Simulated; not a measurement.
## Electronic structure of F2H3N2V (SMILES [NH]=[V]([NH2])([F])[F]) in real space

Input file:

```
crystal:
  periodic: [false, false, false]
  atoms:
    - {symbol: F, position_ang: [-0.427697, -0.124230, -2.064284]}
    - {symbol: F, position_ang: [1.283189, 1.570127, -0.585074]}
    - {symbol: N, position_ang: [-1.187296, 0.874377, 0.369907]}
    - {symbol: N, position_ang: [0.643927, -1.055966, 0.462924]}
    - {symbol: V, position_ang: [0.056113, 0.356248, -0.474808]}
    - {symbol: H, position_ang: [-1.998385, 1.335312, 0.780031]}
    - {symbol: H, position_ang: [0.270392, -1.432798, 1.326749]}
    - {symbol: H, position_ang: [1.451857, -1.580171, 0.128754]}
basis:
  gaussian: {orbitals: def2-TZVPD}
magnetization: {spin_polarized: false, initial_magnetization: 0}
hamiltonian: {xc: {name: PBE0}}
output: {forces: true, orbitals: {seedname: orbitals}}
```

Run with:

```sh
dft run input.yaml --threads 2 --pin off --max-ram 5220MiB --events-out events.jsonl --progress --plain --runs-dir runs
```

Geometry: PBE0-D4/def2-SVP.

Computed with an electronic-structure code, isolated molecule in a Gaussian basis; Kohn-Sham density functional theory, functional PBE0.

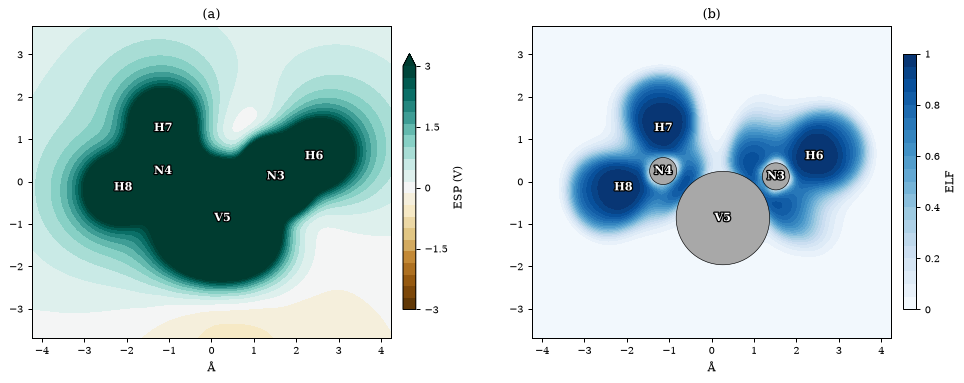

Figure 1. (a) electrostatic potential; (b) electron localisation function on the plane of atoms H7, N4 and H8. Grey discs cover the atomic cores in the ELF map.

> Interpret the plot.

- The section cuts through N, V and H sites.
- V–N (1.59 Å): the ELF peaks at about 0.75 in the valence shell of N, 0.5 Å from its nucleus, and is about 0.30 at the midpoint.
- N–H (1.01 Å): the ELF climbs to about 1 towards the hydrogen, as it does in any bond to H: a covalent bond by its length.
- V–N (1.79 Å): the ELF peaks at about 0.85 in the valence shell of N, 0.6 Å from its nucleus, and is about 0.35 at the midpoint.
- In this plane, outside the dense part of the molecule, the potential is most negative (−0.5 V) near F1, which lies off the plane.

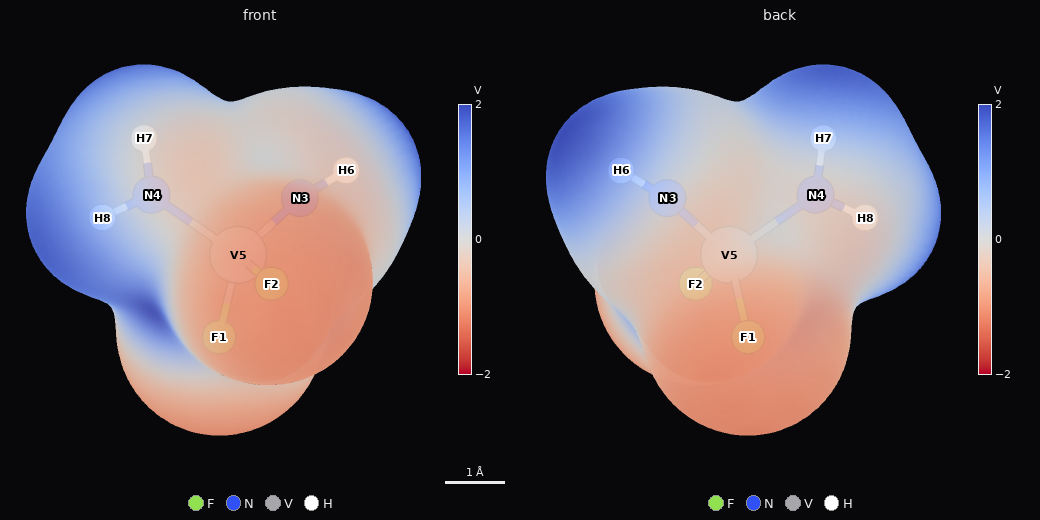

Figure 2. The molecular electrostatic potential painted on the density surface at 0.001 e/bohr³, seen from the front and from behind; the colour scale runs from red (negative) to blue (positive).

> Which sites attract a positive test charge, and which a negative one?

A positive charge is drawn to the negative regions and a negative charge to the positive ones. The most negative region (about −1.1 V) lies over F1 and F2, the most positive (about +1.9 V) over V5 and H6.

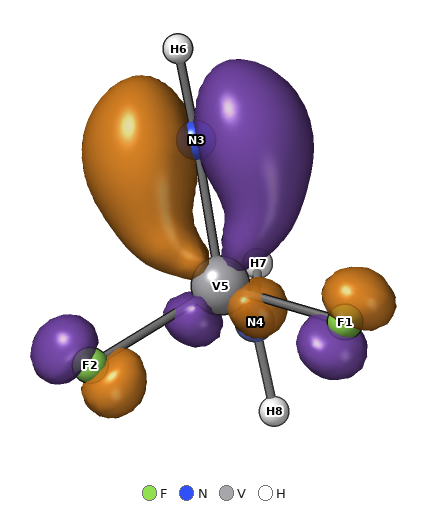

Figure 3. The HOMO−1 at ±0.2 Å⁻³ᐟ² (orange and purple are the two phases), seen at an oblique angle.

> Describe this orbital and give its energy.

It lies mainly on N3 (about 60 %), V5 (about 20 %), F2 (about 10 %) and F1 (about 10 %). Its energy is −8.82 eV.

The run behind this (8 atoms in its input) took 9.9 s of wall time on 2 threads of Arm Neoverse V2. The host was shared, so the time is rough. The program was a development build.
